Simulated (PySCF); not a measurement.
Single-point calculation, with input and output: SeCl

The run: single-point calculation of SeCl, multiplicity 2. Method and program: UHF/6-31g, mp2 (PySCF 2.14.0).

Some settings of this run were made unusual or wrong on purpose.

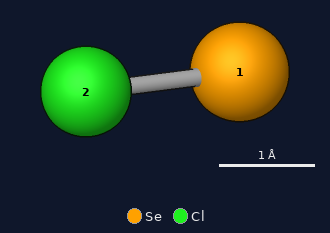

*The structure (ball-and-stick view, seen at a tilt; atoms are numbered from 1 in the order of the input).*

### Input file
```python
from pyscf import gto, scf, mp

mol = gto.M(
    atom='Se 0 0 0; Cl 0 0 1.877',
    basis='6-31g',
    charge=0,
    spin=1,
    verbose=3,
)
mf = scf.UHF(mol)
mf.damp = 0.95
mf.diis_start_cycle = 8
mf.kernel()
mp.MP2(mf, frozen=14).kernel()
mf.dip_moment()
print('orbital energies (hartree):', [e[max(0, n-3):n+3].round(4) for e, n in zip(mf.mo_energy, mol.nelec)])
```

Launch command:
```bash
OMP_NUM_THREADS=1 python input.py
```

### What the program printed
```
WARN: HOMO -0.223792646578633 >= LUMO -0.223792646578633

converged SCF energy = -2858.85290444229  <S^2> = 0.7529571  2S+1 = 2.0029549
E(UMP2) = -2859.05790767816  E_corr = -0.205003235864183
E(SCS-UMP2) = -2859.04267431005  E_corr = -0.189769867757469
Dipole moment(X, Y, Z, Debye):  0.00000,  0.00000, -0.75610
orbital energies (hartree): [array([-0.5551, -0.3995, -0.3598,  0.1033,  0.2992,  0.3743]), array([-0.5339, -0.5229, -0.337 , -0.0171,  0.1204,  0.3141])]
```

### Outcome

| quantity | value |
| --- | --- |
| outcome | converged |
| SCF energy | −2858.852904 hartree |
| ⟨S²⟩ | 0.753 |
| dipole moment | 0.76 D |
| hardware | 1 CPU thread, shared host |
| wall time | 1.3 s |

### What went wrong

Some settings of this run were drawn to be unusual or wrong. It converged; results that depend on the unusual settings are not reference values.

Hardware: one thread of Arm Neoverse V1. The machine was shared with other jobs.
